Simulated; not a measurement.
System: the polonium ion Po³⁰⁺, configuration [Kr] 4d10 4f8 (high spin). Method: scalar-relativistic Kohn-Sham, B86b exchange with PBE correlation, spin-polarised, spherical densities, finite nucleus; computed with the in-house radial solver.

```
Z 84
configuration [Kr] 4d10 4f8
relativity scalar-relativistic
functional b86_mgc,pbe
spin polarised
nucleus finite rms 5.5628 fm
c 137.035999084
```

Wanted: the number of electrons inside radius r (solid) and the radial density 4πr²ρ (dashed).

The count levels off at 54 electrons. Half of them lie within 0.210 bohr, 90 % within 0.485 bohr and 99 % within 0.702 bohr. The radial density has minima at 0.0199, 0.0859 and 0.247 bohr, where the count stands at 1.9, 11.0 and 30.0; these part the shells that the density resolves.

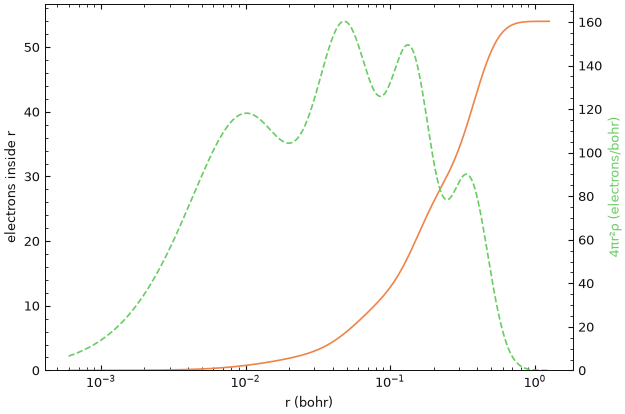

The run behind this took 0.15 s of wall time on one thread (processor not recorded).
